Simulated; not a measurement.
# LaAl2N3: one candidate of a structure search, part 3 of 4

Where does this trial cell of LaAl2N3 go when cell and atoms are let free?

DFT PBE, scalar-relativistic, plane waves, PAW. The steps go on from the part before.

### Step 4. Full relaxation

The end of the coarse run is made exact in the group found at a tolerance of 0.06 Å and reduced to its primitive cell.

File input.yaml:

```yaml
crystal:
  lattice:
    - [4.6811401806, 0.0, 0.0]
    - [-2.3405700903, 4.053986315, 0.0]
    - [0.0, 0.0, 9.3366828595]
  atoms:
    - { symbol: La, position: [0.0, 0.0, 0.0] }
    - { symbol: Al, position: [0.0, 0.0, 0.3583192055] }
    - { symbol: Al, position: [0.0, 0.0, 0.6416807945] }
    - { symbol: "N", position: [0.5, 0.0, 0.0] }
    - { symbol: "N", position: [0.0, 0.5, 0.0] }
    - { symbol: "N", position: [0.5, 0.5, 0.0] }
basis:
  ecutwfc: 420
kpoints:
  mp_grid: { grid: [12, 12, 4] }
hamiltonian:
  xc: pbe
scf:
  occupations: { method: gaussian, width: 0.1 }
output:
  forces: true
  stress: true
  eigenvalues: true
relax:
  adjacent_minimum: "off"
  f_tol: 0.01
  max_steps: 80
  cell: { stress_tol: 0.05 }
```

Launch:

```sh
> dft run input.yaml --threads 1 --pin off --max-ram 2560MiB --backend cpu --events-out ev --progress --plain --runs-dir out
```

Log:

```text
Warning: RAYON_NUM_THREADS=1 ignored (pool sized by the plan → 1); use --threads N
Engine: dft, x86_64-unknown-linux-gnu
Pseudopotentials: kind: paw
Pseudopotential: La, paw, valence charge 11, recommended cutoff 420 eV (normal), La.paw
Pseudopotential: Al, paw, valence charge 3, recommended cutoff 420 eV (normal), Al.paw
Pseudopotential: N, paw, valence charge 5, recommended cutoff 420 eV (normal), N.paw
Functional definition: PBE
  parameter kappa = 0.804
  parameter beta = 0.06672455060314922
  exchange = pbe_x(kappa = kappa, mu = beta*pi^2/3)
  correlation = pbe_c(beta = beta)
Crystal: 6 atoms, lattice volume = 177.185 Å³
Basis set: ecut = 420 eV, 3445 PW (Γ), exchange–correlation on 64×64×128 points (8 copies of the dense FFT grid, shifted against one another)
Bands: 22, of which v1, the nominal top of the filled ones, is band 16 counted from 1 (15 counted from 0)
Symmetry: 24 space group operations
Space group: P6/mmm (ITA 191), of the structure as read, at distance tolerance 5.6e-5 Å
k-points: 57 of 576
Non-local potential: La, projectors of the file, l = 0: 3, l = 1: 2, l = 2: 2, l = 3: 3
Non-local potential: Al, projectors of the file, l = 0: 2, l = 1: 2, l = 2: 1
Non-local potential: N, projectors of the file, l = 0: 2, l = 1: 2, l = 2: 1
PAW form: soft (Blöchl's): semilocal exchange-correlation on the pseudo side does not see the compensation charge
PAW one-centre angular grid: La, 590 points (default); XC on 64 Gauss nodes
PAW one-centre angular grid: Al, 110 points (default); XC on 64 Gauss nodes
PAW one-centre angular grid: N, 110 points (default); XC on 64 Gauss nodes
Initial density: superposition of atomic densities (neutral atoms: chi_scale 0, normalization atom), corrected by the library's trained network
Initial wavefunctions: pseudopotential atomic-orbital guess
Functional: x = pbe(κ = 0.804, μ = 0.2195149727645171), c = pbe(β = 0.06672455060314922)
SCF iter   1: F=—  HF=-8465.969577 eV  |F-HF|=—  |Δ(HF+E_count)|=         —  Δρ=2.30e-2  dr2=5.81e0  ethr=1.77e-3  ⟨swp⟩=9.0  Hψ=7051  notcnv=0
preconditioner: auto → LDOS  [metal: Δε(μ)=0.021 eV  Ē_g=6.279 eV  σ=0.100 eV  W_gap=0.12  n_scr=24 (ndim 8)  ℏωp=14.2 eV  f_vac=0.020  D(μ)=9.88/eV (n_scr^D=110)  β→1.0]
SCF iter   2: F=—  HF=-8465.641780 eV  |F-HF|=—  |Δ(HF+E_count)|=   3.28e-1  Δρ=1.46e-2  dr2=6.92e-1  ethr=1.77e-3  ⟨swp⟩=3.9  Hψ=2846  notcnv=0  defer=20
preconditioner: auto → Kerker (q_TF=auto, 2.051 Å⁻¹)  [metal: Δε(μ)=0.001 eV  Ē_g=6.375 eV  σ=0.100 eV  W_gap=0.01  n_scr=24 (ndim 8)  ℏωp=14.2 eV  f_vac=0.009  D(μ)=13.87/eV (n_scr^D=160)  β→0.5]
SCF iter   3: F=—  HF=-8465.679677 eV  |F-HF|=—  |Δ(HF+E_count)|=   3.79e-2  Δρ=2.55e-3  dr2=1.87e-2  ethr=1.77e-3  ⟨swp⟩=2.0  Hψ=1605  notcnv=0  defer=20
SCF iter   4: F=—  HF=-8465.684540 eV  |F-HF|=—  |Δ(HF+E_count)|=   4.86e-3  Δρ=1.21e-3  dr2=6.37e-3  ethr=5.86e-5  ⟨swp⟩=1.2  Hψ=1580  notcnv=0  defer=22
SCF iter   5: F=—  HF=-8465.686093 eV  |F-HF|=—  |Δ(HF+E_count)|=   1.55e-3  Δρ=6.72e-4  dr2=1.81e-3  ethr=1.99e-5  ⟨swp⟩=2.0  Hψ=1773  notcnv=0  defer=22
SCF iter   6: F=—  HF=-8465.686247 eV  |F-HF|=—  |Δ(HF+E_count)|=   1.53e-4  Δρ=1.87e-4  dr2=1.99e-4  ethr=5.65e-6  ⟨swp⟩=1.3  Hψ=1243  notcnv=0  defer=22
SCF iter   7: F=—  HF=-8465.686289 eV  |F-HF|=—  |Δ(HF+E_count)|=   4.19e-5  Δρ=6.52e-5  dr2=2.05e-5  ethr=6.22e-7  ⟨swp⟩=1.8  Hψ=1346  notcnv=0  defer=22
SCF iter   8: F=—  HF=-8465.686327 eV  |F-HF|=—  |Δ(HF+E_count)|=   3.79e-5  Δρ=1.10e-5  dr2=5.55e-7  ethr=6.41e-8  ⟨swp⟩=2.0  Hψ=1663  notcnv=0  defer=21
SCF iter   9: F=—  HF=-8465.686327 eV  |F-HF|=—  |Δ(HF+E_count)|=   3.67e-7  Δρ=5.45e-6  dr2=2.29e-7  ethr=3.13e-10  ⟨swp⟩=7.9  Hψ=6092  notcnv=0
SCF iter  10: F=-8465.686327 eV  HF=-8465.686327 eV  |F-HF|=1.11e-8  |Δ(HF+E_count)|=   6.20e-8  Δρ=1.78e-6  dr2=1.23e-8  ethr=3.13e-10  ⟨swp⟩=4.1  Hψ=3980  notcnv=0
SCF 1 converged in 10 iterations: F = -8465.686327 eV  dr2 = 1.23e-8
relax step   1: F+E_penalty+E_count = -8465.68632710 eV  Δ(F+E_penalty+E_count) = +0.000e0 eV  max|allowed force component| = 1.838e-2 eV/Å  Δτ_max = 0.0000 Å  P = -0.142 GPa  Ω = 177.185 Å³  (10 SCF iters, dr2 threshold 1.00e-7 eV, accepted)
Crystal: 6 atoms, lattice volume = 177.063 Å³
Basis set: ecut = 420 eV, 3433 PW (Γ), exchange–correlation on 64×64×128 points (8 copies of the dense FFT grid, shifted against one another)
Initial density: handed on by an earlier stage of this run
Initial wavefunctions: those handed on with the density
iter 1 solved again at ethr=1.13e-5 eV; its pass at ethr=3.10e-3 eV (dr2=3.63e-3 eV) is discarded
SCF iter   1: F=—  HF=-8465.689236 eV  |F-HF|=—  |Δ(HF+E_count)|=         —  Δρ=7.43e-4  dr2=3.33e-3  ethr=1.13e-5  ⟨swp⟩=2.1  Hψ=7461  notcnv=0
preconditioner: auto → Kerker (q_TF=auto, 2.051 Å⁻¹)  [metal: Δε(μ)=0.005 eV  Ē_g=6.361 eV  σ=0.100 eV  W_gap=0.03  n_scr=24 (ndim 8)  ℏωp=14.2 eV  f_vac=0.006  D(μ)=13.19/eV (n_scr^D=136)]
SCF iter   2: F=—  HF=-8465.688947 eV  |F-HF|=—  |Δ(HF+E_count)|=   2.90e-4  Δρ=3.19e-4  dr2=1.66e-3  ethr=1.04e-5  ⟨swp⟩=1.0  Hψ=1254  notcnv=0
SCF iter   3: F=—  HF=-8465.688752 eV  |F-HF|=—  |Δ(HF+E_count)|=   1.95e-4  Δρ=2.31e-4  dr2=1.31e-4  ethr=5.20e-6  ⟨swp⟩=1.5  Hψ=1284  notcnv=0
SCF iter   4: F=—  HF=-8465.688757 eV  |F-HF|=—  |Δ(HF+E_count)|=   5.20e-6  Δρ=5.55e-5  dr2=1.23e-5  ethr=4.11e-7  ⟨swp⟩=2.1  Hψ=1806  notcnv=0
SCF iter   5: F=—  HF=-8465.688762 eV  |F-HF|=—  |Δ(HF+E_count)|=   4.72e-6  Δρ=1.95e-5  dr2=2.00e-6  ethr=3.86e-8  ⟨swp⟩=2.0  Hψ=1924  notcnv=0
SCF iter   6: F=-8465.688763 eV  HF=-8465.688763 eV  |F-HF|=1.22e-8  |Δ(HF+E_count)|=   6.32e-7  Δρ=6.36e-6  dr2=1.96e-7  ethr=9.52e-10  ⟨swp⟩=4.0  Hψ=6288  notcnv=0
SCF 2 converged in 6 iterations: F = -8465.688763 eV  dr2 = 1.96e-7
relax step   2: F+E_penalty+E_count = -8465.68876268 eV  Δ(F+E_penalty+E_count) = -2.436e-3 eV  max|allowed force component| = 5.669e-3 eV/Å  Δτ_max = 0.0043 Å  P = -0.002 GPa  Ω = 177.063 Å³  energy of the carried Pulay correction = +1.208e-4 eV  (6 SCF iters, dr2 threshold 3.05e-7 eV, accepted)
Crystal: 6 atoms, lattice volume = 177.677 Å³
Basis set: ecut = 420 eV, 3469 PW (Γ), exchange–correlation on 64×64×128 points (8 copies of the dense FFT grid, shifted against one another)
iter 1 solved again at ethr=2.45e-5 eV; its pass at ethr=3.10e-3 eV (dr2=7.83e-3 eV) is discarded
SCF iter   1: F=—  HF=-8465.689202 eV  |F-HF|=—  |Δ(HF+E_count)|=         —  Δρ=6.19e-4  dr2=7.46e-3  ethr=2.45e-5  ⟨swp⟩=1.3  Hψ=7143  notcnv=0
preconditioner: auto → Kerker (q_TF=auto, 2.050 Å⁻¹)  [metal: Δε(μ)=0.004 eV  Ē_g=6.356 eV  σ=0.100 eV  W_gap=0.02  n_scr=36 (ndim 8)  ℏωp=14.2 eV  f_vac=0.007  D(μ)=13.31/eV (n_scr^D=148)]
SCF iter   2: F=—  HF=-8465.688862 eV  |F-HF|=—  |Δ(HF+E_count)|=   3.40e-4  Δρ=3.51e-4  dr2=2.70e-3  ethr=2.33e-5  ⟨swp⟩=1.0  Hψ=1254  notcnv=0
SCF iter   3: F=—  HF=-8465.688623 eV  |F-HF|=—  |Δ(HF+E_count)|=   2.39e-4  Δρ=1.30e-4  dr2=1.11e-4  ethr=8.45e-6  ⟨swp⟩=1.2  Hψ=1264  notcnv=0
SCF iter   4: F=—  HF=-8465.688620 eV  |F-HF|=—  |Δ(HF+E_count)|=   2.92e-6  Δρ=7.53e-5  dr2=1.22e-5  ethr=3.47e-7  ⟨swp⟩=2.0  Hψ=1466  notcnv=0
SCF iter   5: F=—  HF=-8465.688621 eV  |F-HF|=—  |Δ(HF+E_count)|=   4.42e-7  Δρ=3.28e-5  dr2=3.50e-6  ethr=3.81e-8  ⟨swp⟩=2.1  Hψ=1633  notcnv=0
SCF iter   6: F=—  HF=-8465.688622 eV  |F-HF|=—  |Δ(HF+E_count)|=   1.32e-6  Δρ=9.00e-6  dr2=6.18e-7  ethr=1.09e-8  ⟨swp⟩=2.0  Hψ=1680  notcnv=0
SCF iter   7: F=-8465.688622 eV  HF=-8465.688622 eV  |F-HF|=2.60e-9  |Δ(HF+E_count)|=   1.30e-7  Δρ=3.57e-6  dr2=4.55e-8  ethr=1.51e-10  ⟨swp⟩=3.2  Hψ=5215  notcnv=0
SCF 3 converged in 7 iterations: F = -8465.688622 eV  dr2 = 4.55e-8
relax step   3: F+E_penalty+E_count = -8465.68862207 eV  Δ(F+E_penalty+E_count) = +1.406e-4 eV  max|allowed force component| = 2.500e-3 eV/Å  Δτ_max = 0.0055 Å  P = +0.002 GPa  Ω = 177.677 Å³  energy of the carried Pulay correction = -4.861e-4 eV  (7 SCF iters, dr2 threshold 4.83e-8 eV, accepted)
Initial wavefunctions: pseudopotential atomic-orbital guess (no wavefunctions were taken with the density)
iter 1 solved again at ethr=7.86e-7 eV; its pass at ethr=3.10e-3 eV (dr2=2.51e-4 eV) is discarded
SCF iter   1: F=—  HF=-8465.689524 eV  |F-HF|=—  |Δ(HF+E_count)|=         —  Δρ=3.85e-5  dr2=3.56e-7  ethr=7.86e-7  ⟨swp⟩=3.0  Hψ=10372  notcnv=0
eigensolver tolerance schedule: the retry pair's looser diagonalisation over-reported the residual by 705.89 of it (diagonalisation noise at 0.22 of the residual, at the tolerance the schedule requests for it); recorded, not acted on — ethr = c·dr2/N_el stays at c = 1.0e-1
preconditioner: auto → Kerker (q_TF=auto, 2.050 Å⁻¹)  [metal: Δε(μ)=0.001 eV  Ē_g=6.362 eV  σ=0.100 eV  W_gap=0.01  n_scr=36 (ndim 8)  ℏωp=14.2 eV  f_vac=0.006  D(μ)=13.32/eV (n_scr^D=148)]
SCF iter   2: F=—  HF=-8465.689530 eV  |F-HF|=—  |Δ(HF+E_count)|=   6.25e-6  Δρ=2.06e-5  dr2=2.95e-7  ethr=1.11e-9  ⟨swp⟩=2.1  Hψ=2198  notcnv=0
SCF iter   3: F=—  HF=-8465.689532 eV  |F-HF|=—  |Δ(HF+E_count)|=   2.42e-6  Δρ=6.37e-6  dr2=2.10e-8  ethr=9.23e-10  ⟨swp⟩=2.1  Hψ=1569  notcnv=0
SCF iter   4: F=—  HF=-8465.689533 eV  |F-HF|=—  |Δ(HF+E_count)|=   2.49e-7  Δρ=1.54e-6  dr2=4.87e-9  ethr=6.55e-11  ⟨swp⟩=2.1  Hψ=1989  notcnv=0
SCF iter   5: F=—  HF=-8465.689533 eV  |F-HF|=—  |Δ(HF+E_count)|=   1.19e-9  Δρ=1.03e-6  dr2=2.24e-9  ethr=1.52e-11  ⟨swp⟩=2.7  Hψ=1970  notcnv=0
SCF iter   6: F=—  HF=-8465.689533 eV  |F-HF|=—  |Δ(HF+E_count)|=  3.80e-10  Δρ=2.77e-7  dr2=3.95e-10  ethr=6.99e-12  ⟨swp⟩=1.4  Hψ=1280  notcnv=0
SCF iter   7: F=—  HF=-8465.689533 eV  |F-HF|=—  |Δ(HF+E_count)|=  8.00e-11  Δρ=9.29e-8  dr2=9.72e-11  ethr=1.23e-12  ⟨swp⟩=2.0  Hψ=1652  notcnv=0
SCF iter   8: F=-8465.689533 eV  HF=-8465.689533 eV  |F-HF|=1.64e-11  |Δ(HF+E_count)|=  9.09e-12  Δρ=5.07e-8  dr2=2.56e-11  ethr=1.00e-12  ⟨swp⟩=4.1  Hψ=3865  notcnv=0
SCF 4 converged in 8 iterations: F = -8465.689533 eV  dr2 = 2.56e-11
relax step   4: F+E_penalty+E_count = -8465.68953262 eV  Δ(F+E_penalty+E_count) = -9.106e-4 eV  max|allowed force component| = 2.554e-3 eV/Å  Δτ_max = 0.0000 Å  P = +0.009 GPa  Ω = 177.677 Å³  stress off target by 6.15e-2 GPa  SCF on the basis re-selected at this cell (its energy is not comparable with the rows above)  (8 SCF iters)
basis re-selected at this cell: Δ(F+E_penalty+E_count) = -9.106e-4 eV, ΔP = +0.007 GPa vs the last step (what re-selecting the basis moved, of the pressure what is left beyond the Pulay correction that the steps carried, after the strain that the cell walked since its last selection, with what the two solves' SCF thresholds leave and, on support functions, any second-order correction that the steps lacked; it is no measure of the basis error at this ecutwfc). This SCF's stress stands 6.15e-2 GPa from its target on what of the cell is left free (relax.cell.stress_tol is 5.00e-2 GPa) and its largest allowed force component is 2.55e-3 eV/Å (relax.f_tol is 1.00e-2 eV/Å): not within both, so this SCF does not close the relaxation
Crystal: 6 atoms, lattice volume = 178.014 Å³
iter 1 solved again at ethr=5.30e-6 eV; its pass at ethr=3.10e-3 eV (dr2=1.69e-3 eV) is discarded
SCF iter   1: F=—  HF=-8465.689371 eV  |F-HF|=—  |Δ(HF+E_count)|=         —  Δρ=2.94e-4  dr2=1.63e-3  ethr=5.30e-6  ⟨swp⟩=1.6  Hψ=7082  notcnv=0
preconditioner: auto → Kerker (q_TF=auto, 2.050 Å⁻¹)  [metal: Δε(μ)=0.002 eV  Ē_g=6.360 eV  σ=0.100 eV  W_gap=0.01  n_scr=36 (ndim 8)  ℏωp=14.2 eV  f_vac=0.007  D(μ)=13.38/eV (n_scr^D=148)]
SCF iter   2: F=—  HF=-8465.689297 eV  |F-HF|=—  |Δ(HF+E_count)|=   7.46e-5  Δρ=1.64e-4  dr2=5.72e-4  ethr=5.10e-6  ⟨swp⟩=1.0  Hψ=1254  notcnv=0
SCF iter   3: F=—  HF=-8465.689247 eV  |F-HF|=—  |Δ(HF+E_count)|=   4.96e-5  Δρ=5.21e-5  dr2=2.55e-5  ethr=1.79e-6  ⟨swp⟩=1.0  Hψ=1254  notcnv=0
SCF iter   4: F=—  HF=-8465.689149 eV  |F-HF|=—  |Δ(HF+E_count)|=   9.81e-5  Δρ=3.25e-5  dr2=1.98e-6  ethr=7.97e-8  ⟨swp⟩=2.0  Hψ=1670  notcnv=0
SCF iter   5: F=—  HF=-8465.689233 eV  |F-HF|=—  |Δ(HF+E_count)|=   8.40e-5  Δρ=1.37e-5  dr2=4.75e-7  ethr=6.19e-9  ⟨swp⟩=2.5  Hψ=2031  notcnv=0
SCF iter   6: F=—  HF=-8465.689233 eV  |F-HF|=—  |Δ(HF+E_count)|=   2.44e-7  Δρ=4.54e-6  dr2=1.24e-7  ethr=1.48e-9  ⟨swp⟩=2.0  Hψ=1733  notcnv=0
SCF iter   7: F=—  HF=-8465.689233 eV  |F-HF|=—  |Δ(HF+E_count)|=   1.61e-8  Δρ=1.77e-6  dr2=1.08e-8  ethr=3.87e-10  ⟨swp⟩=1.6  Hψ=1293  notcnv=0
SCF iter   8: F=-8465.689233 eV  HF=-8465.689233 eV  |F-HF|=3.57e-10  |Δ(HF+E_count)|=   2.00e-9  Δρ=4.50e-7  dr2=8.58e-10  ethr=2.96e-11  ⟨swp⟩=4.0  Hψ=4288  notcnv=0
SCF 5 converged in 8 iterations: F = -8465.689233 eV  dr2 = 8.58e-10
relax step   5: F+E_penalty+E_count = -8465.68923321 eV  Δ(F+E_penalty+E_count) = +2.994e-4 eV  max|allowed force component| = 5.475e-5 eV/Å  Δτ_max = 0.0024 Å  P = +0.004 GPa  Ω = 178.014 Å³  energy of the carried Pulay correction = -3.892e-4 eV  (8 SCF iters, dr2 threshold 9.47e-9 eV, accepted)
iter 1 solved again at ethr=9.55e-7 eV; its pass at ethr=3.10e-3 eV (dr2=3.06e-4 eV) is discarded
SCF iter   1: F=—  HF=-8465.689666 eV  |F-HF|=—  |Δ(HF+E_count)|=         —  Δρ=1.23e-5  dr2=9.54e-8  ethr=9.55e-7  ⟨swp⟩=3.0  Hψ=10218  notcnv=0
eigensolver tolerance schedule: the retry pair's looser diagonalisation over-reported the residual by 3200.85 of it (diagonalisation noise at 72.02 of the residual, at the tolerance the schedule requests for it); recorded, not acted on — ethr = c·dr2/N_el stays at c = 1.0e-1
preconditioner: auto → Kerker (q_TF=auto, 2.050 Å⁻¹)  [metal: Δε(μ)=0.003 eV  Ē_g=6.359 eV  σ=0.100 eV  W_gap=0.02  n_scr=36 (ndim 8)  ℏωp=14.2 eV  f_vac=0.006  D(μ)=13.39/eV (n_scr^D=148)]
SCF iter   2: F=—  HF=-8465.689654 eV  |F-HF|=—  |Δ(HF+E_count)|=   1.15e-5  Δρ=8.13e-6  dr2=1.43e-7  ethr=2.98e-10  ⟨swp⟩=2.4  Hψ=2310  notcnv=0
SCF iter   3: F=—  HF=-8465.689655 eV  |F-HF|=—  |Δ(HF+E_count)|=   5.68e-7  Δρ=4.27e-6  dr2=2.85e-8  ethr=2.98e-10  ⟨swp⟩=1.0  Hψ=1254  notcnv=0
SCF iter   4: F=—  HF=-8465.689655 eV  |F-HF|=—  |Δ(HF+E_count)|=   3.25e-7  Δρ=5.77e-7  dr2=4.61e-10  ethr=8.92e-11  ⟨swp⟩=1.7  Hψ=1416  notcnv=0
SCF iter   5: F=—  HF=-8465.689655 eV  |F-HF|=—  |Δ(HF+E_count)|=   2.14e-9  Δρ=3.39e-7  dr2=4.09e-10  ethr=1.44e-12  ⟨swp⟩=2.4  Hψ=1937  notcnv=0
SCF iter   6: F=-8465.689655 eV  HF=-8465.689655 eV  |F-HF|=7.28e-12  |Δ(HF+E_count)|=  2.91e-11  Δρ=5.53e-8  dr2=1.28e-11  ethr=1.00e-12  ⟨swp⟩=3.2  Hψ=4699  notcnv=0
SCF 6 converged in 6 iterations: F = -8465.689655 eV  dr2 = 1.28e-11
relax step   6: F+E_penalty+E_count = -8465.68965498 eV  Δ(F+E_penalty+E_count) = -4.218e-4 eV  max|allowed force component| = 3.157e-5 eV/Å  Δτ_max = 0.0000 Å  P = +0.005 GPa  Ω = 178.014 Å³  stress off target by 1.23e-2 GPa  SCF on the basis re-selected at this cell (its energy is not comparable with the rows above)  (6 SCF iters)
basis re-selected at this cell: Δ(F+E_penalty+E_count) = -4.218e-4 eV, ΔP = +0.001 GPa vs the last step (what re-selecting the basis moved, of the pressure what is left beyond the Pulay correction that the steps carried, after the strain that the cell walked since its last selection, with what the two solves' SCF thresholds leave and, on support functions, any second-order correction that the steps lacked; it is no measure of the basis error at this ecutwfc). This SCF's stress stands 1.23e-2 GPa from its target on what of the cell is left free (relax.cell.stress_tol is 5.00e-2 GPa) and its largest allowed force component is 3.16e-5 eV/Å (relax.f_tol is 1.00e-2 eV/Å): within both
SCF converged after 6 iterations
Free energy (F): -8465.689655 eV
Harris-Foulkes:  -8465.689655 eV  (|F-HF|=7.28e-12)
Internal energy: -8465.622725 eV  (E = F + TS)
E sigma→0 (E₀):  -8465.656190 eV
Entropy (-TS):   -0.066930 eV (-11.155 meV/atom)
Fermi energy:    2.241730 eV
--- Per-component energies (eV) ---
  E_band       = -181.346580
  E_kinetic    = 596.428141
  E_local      = -3388.844983  (includes V_loc(G=0)·N_el)
  E_nonlocal   = 261.744043
  E_hartree    = 1444.575889
  E_xc         = -385.453701
  E_vxc        = -415.985839  (∫ρ·V_xc dr)
  E_paw        = -6729.176104  (= ΣΔE_a)
  E_vpaw       = -123.839962  (= ΣTr[D̂ρ^β])
  E_aug_tail   = 0.000245  (compensation charges beyond the density's cutoff)
  E_ewald      = -264.896255
  E_smearing   = -0.066930  (= −TS)
  E_closure    = -0.000000  (closes the sum)
  Σ components = -8465.689655   (vs F -8465.689655, Δ=0.00e0)
--- Forces (eV/Å), atoms counted from 1 ---
  atom   1  La     0.00000000     0.00000000     0.00000000
  atom   2  Al     0.00000000     0.00000000    -0.00003157
  atom   3  Al     0.00000000     0.00000000     0.00003157
  atom   4  N      0.00000000     0.00000000     0.00000000
  atom   5  N      0.00000000     0.00000000     0.00000000
  atom   6  N     -0.00000000    -0.00000000     0.00000000
  max |Σ_I F_I| component: 5.78e-19 eV/Å
--- Stress (GPa, compression-positive) ---
        0.000763      -0.000000       0.000000
       -0.000000       0.000763       0.000000
        0.000000       0.000000       0.012334
  P = ⅓ Tr σ = 0.0046 GPa (0.046 kbar)
--- Band table (eV; the first three rows and the last of 57) ---
  k-point 0: bands = ["-27.6873", "-12.2474", "-12.2474", "-11.8248", "-11.7106", "-9.2888", "-9.2888", "-3.4841", "-2.3472", "-1.0228", "0.4179", "1.6379", "2.1556", "2.1556", "2.3084", "2.3084", "2.4256", "4.3434", "4.3434", "5.5689", "5.5689", "5.6485"]
  k-point 1: bands = ["-27.6873", "-12.2475", "-12.2475", "-11.8248", "-11.7107", "-9.2888", "-9.2888", "-3.4603", "-2.3473", "-1.0879", "0.2252", "2.1258", "2.1555", "2.1555", "2.3084", "2.3084", "2.4255", "4.2993", "4.2993", "5.5584", "5.5584", "5.8233"]
  k-point 2: bands = ["-27.6873", "-12.2475", "-12.2475", "-11.8248", "-11.7108", "-9.2888", "-9.2888", "-3.4355", "-2.3474", "-1.1570", "0.1046", "2.1553", "2.1553", "2.3081", "2.3081", "2.4254", "2.6434", "4.2605", "4.2605", "5.1298", "5.5561", "5.5561"]
  k-point 56: bands = ["-27.6454", "-13.8496", "-13.8496", "-11.6441", "-9.0306", "-7.9634", "-7.9634", "-2.6926", "-0.3491", "-0.1705", "-0.1705", "-0.0275", "0.3111", "0.3111", "2.2344", "2.2344", "2.4139", "2.4491", "2.4491", "3.1626", "3.9821", "4.0314"]
--- Relaxed structure (4 steps of the walk, 4 accepted, 2 SCFs on fresh bases) ---
  F+E_penalty+E_count = -8465.68965498 eV   max|allowed force component| = 3.157e-5 eV/Å   (the final SCF, on the basis selected at the relaxed cell)
  cell:  # Å, volume = 178.0136 Å³
    - [4.662752020910704, 0.0, 0.0]
    - [-2.331376010455352, 4.0380617016558995, 0.0]
    - [0.0, 0.0, 9.45448331715189]
  atoms:
    - { symbol: La, position: [-6.094611493786243e-36, 1.1381901170489482e-35, 0.0] }
    - { symbol: Al, position: [1.3427490738900324e-35, -6.185815853526894e-35, 0.3596237901596414] }
    - { symbol: Al, position: [6.243699646800961e-36, -5.394031424275452e-35, 0.6403762098403587] }
    - { symbol: N, position: [0.5, 5.690950585244742e-35, 0.0] }
    - { symbol: N, position: [-2.7755575615628914e-17, 0.49999999999999994, 0.0] }
    - { symbol: N, position: [0.5, 0.49999999999999994, 0.0] }
```

Run time: 56 s. Hardware: 1 thread of Intel Xeon Platinum 8488C (Sapphire Rapids), shared host; peak memory 0.6 GiB.

Relaxation path:

| step | energy from step 1 (eV/cell) | largest force component (eV/Å) | pressure (GPa) | volume (Å³) |
| --- | --- | --- | --- | --- |
| 1 | 0.0000 | 0.0184 | -0.14 | 177.18 |
| 2 | -0.0024 | 0.0057 | 0.00 | 177.06 |
| 3 | -0.0023 | 0.0025 | 0.00 | 177.68 |
| 4 | -0.0032 | 0.0026 | 0.01 | 177.68 |
| 5 | -0.0029 | 0.0001 | 0.00 | 178.01 |
| 6 | -0.0033 | 0.0000 | 0.00 | 178.01 |

Step 1 is the start. Steps 4, 6 each repeat the geometry before them on a plane-wave basis chosen anew, so the energy can jump there without any move.

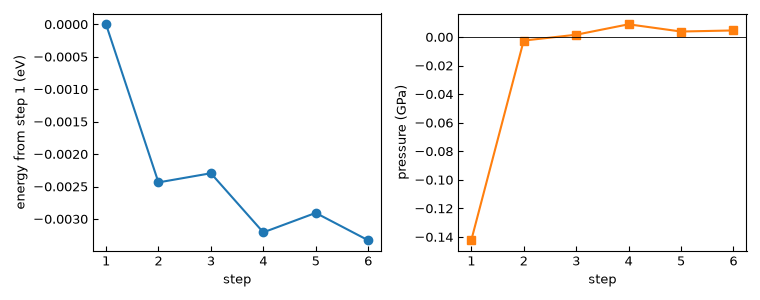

Energy and pressure along the relaxation.

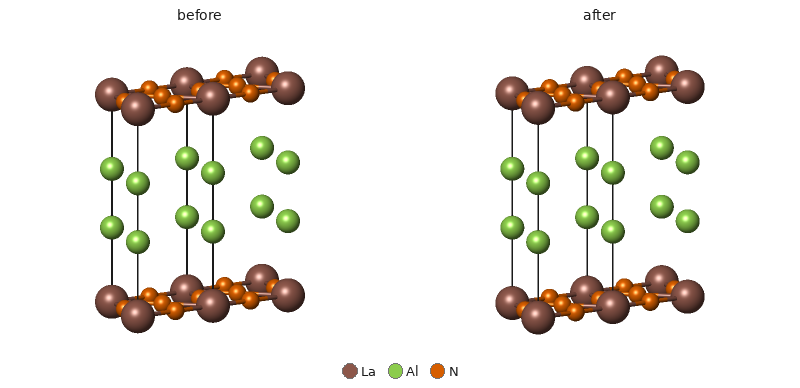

The structure before (left) and after (right) the relaxation, drawn at the same scale.

|  | before | after | change |
| --- | --- | --- | --- |
| a (Å) | 4.681 | 4.663 | -0.4 % |
| b (Å) | 4.681 | 4.663 | -0.4 % |
| c (Å) | 9.337 | 9.454 | +1.3 % |
| volume (Å³/atom) | 29.53 | 29.67 | +0.5 % |
| shortest distance (Å) | 2.341 | 2.331 | -0.4 % |
| space group (0.01 Å) | P6/mmm | P6/mmm | same |

The run keeps the 24 symmetry operations of the start, so it could not have lowered the symmetry.

(Continued in part 4 of 4.)
